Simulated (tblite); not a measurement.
# C4H13NOSi: the cost of one run

The runs use tblite 0.8.0 and PySCF 2.14.0, with density-fitted response routines of our own; the level of theory stands in each step. All values are computed, except where a source is named. Atoms count from 0, in the outputs and in this text.

### 1 The molecule as given

20 atoms, charge 0, multiplicity 1; geometry from: force field or distance geometry start.

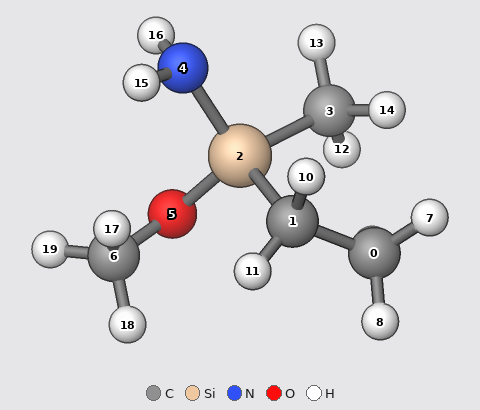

As it starts; carbon grey, silicon light orange, nitrogen blue, oxygen red, hydrogen white, atoms numbered.

### 2 Optimising the geometry with GFN2-xTB

The job: settings as JSON, then the geometry in Å.

```
{"job": {"kind": "relax", "xc": "GFN2-xTB", "basis": "xTB"}, "charge": 0, "multiplicity": 1}
C     -1.651000     1.470400     0.324800
C     -0.229100     1.156200     0.706300
Si     0.152100    -0.549900     0.060200
C     -1.499600    -1.448400     0.075100
N      1.237500    -1.491800     1.093100
O      0.829600    -0.504400    -1.505300
C      1.955200     0.318500    -1.516400
H     -2.331100     1.384200     1.210300
H     -1.671300     2.517800    -0.055800
H     -1.971100     0.751600    -0.452900
H     -0.145800     1.077900     1.824700
H      0.481700     1.919500     0.396400
H     -1.978200    -1.390500    -0.892500
H     -1.363000    -2.493000     0.444600
H     -2.140300    -0.936800     0.845300
H      2.099900    -0.989300     1.375100
H      1.393500    -2.414600     0.663000
H      2.321400     0.531200    -0.485100
H      1.748800     1.285600    -2.024100
H      2.755500    -0.183400    -2.089800
```

Command:

```console
OMP_NUM_THREADS=1 python probes_run.py task.json out
```

One launch serves the whole session: the jobs run in the order shown.

Q: Estimate the wall time and peak memory of this first job on 1 thread of Arm Neoverse N1, shared host.

About 1.9 s, with a peak of 0.18 GiB.
